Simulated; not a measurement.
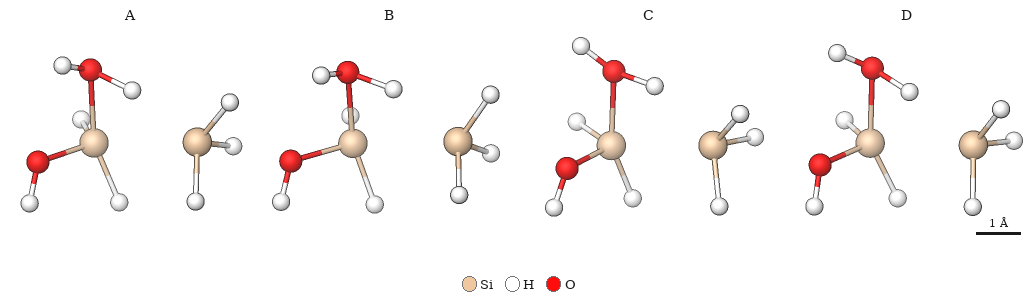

4 geometries from one constrained relaxation of Si2H8O2, in shuffled order. The picture is a ball-and-stick view, seen at a tilt.

The reaction that was planned forms Si1–O7, Si2–H6 and breaks Si1–Si2, H6–O7 (atoms numbered from 1 in input order).

Level of theory: RKS PBE0-D4/def2-SVP. Set-up: held fixed: the distance between atoms 1 (Si) and 7 (O), the distance between atoms 2 (Si) and 6 (H), the distance between atoms 1 (Si) and 2 (Si), the distance between atoms 6 (H) and 7 (O), counting from 1; force threshold 0.04 eV/Å; at most 150 steps.

**Order the frames from highest to lowest energy.**

C, D, A, B. They are steps 0, 3, 6, 12, at +0.458 eV, +0.186 eV, +0.078 eV relative to the last. The atom that moves furthest after the best rigid fit is an H atom (1.01 Å). By element the largest moves are H 1.01 Å, O 0.53 Å, Si 0.17 Å. Among the contacts that change: O–Si 1.640 → 1.688 Å, H–Si 1.484 → 1.524 Å, H–Si 1.468 → 1.498 Å, H–O 0.950 → 0.962 Å. Among the angles between lasting bonds that change: H–O–H 133.9° → 111.1°, Si–O–H 127.4° → 109.9°, Si–O–H 87.5° → 76.2°. The energy falls by 0.458 eV in 10 accepted moves (12 points after the start). Largest force component left free by the constraints: 1 eV/Å at the start, 0.023 eV/Å at the end. The line search rejected the trial steps at points 9, 11 of the run, counted from 0.

The PBE0-D4/def2-SVP run behind this (12 atoms in its input) needed 18 s of wall time on 4 threads of Arm Neoverse V1. Launch command: `dft run in.yaml --threads 4 --pin off --events-out ev --progress --plain --max-ram 9574MiB`. The host was shared with other jobs. The program was a development build.
